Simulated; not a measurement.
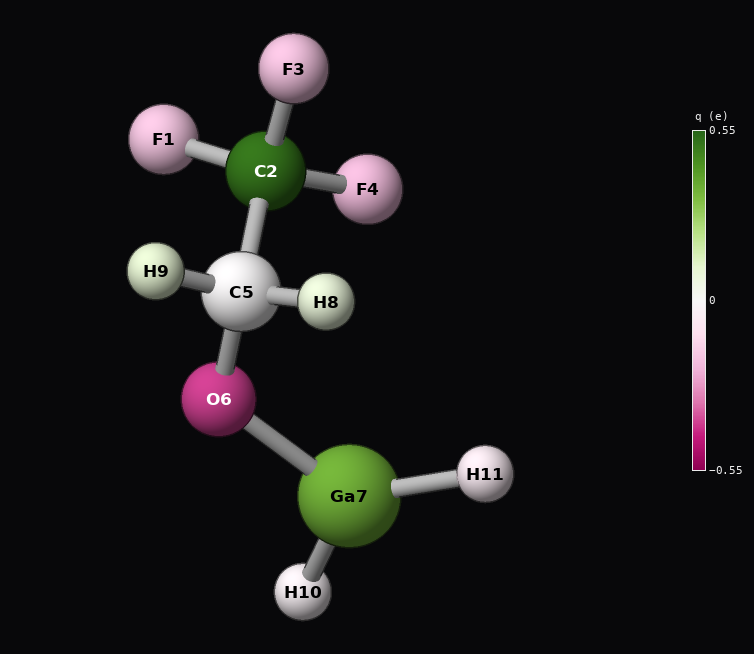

Atoms are coloured by their Mulliken charges. The geometry was computed by an optimisation with PBE0-D4/def2-TZVP. Level of theory: RKS B3LYP-D4/def2-TZVPP.

List the Mulliken charges.

| atom | value (e) |
| --- | --- |
| F1 | −0.17 |
| C2 | 0.51 |
| F3 | −0.18 |
| F4 | −0.20 |
| C5 | −0.01 |
| O6 | −0.39 |
| Ga7 | 0.35 |
| H8 | 0.08 |
| H9 | 0.10 |
| H10 | −0.03 |
| H11 | −0.05 |

Mulliken values depend strongly on the basis set and can even reverse the polarity of a bond.

Time and hardware: a run of the B3LYP-D4/def2-TZVPP single point behind this (11 atoms in its input) took 9.1 s of wall time on 4 threads of Arm Neoverse V2. The host was shared, and the program was a development build.
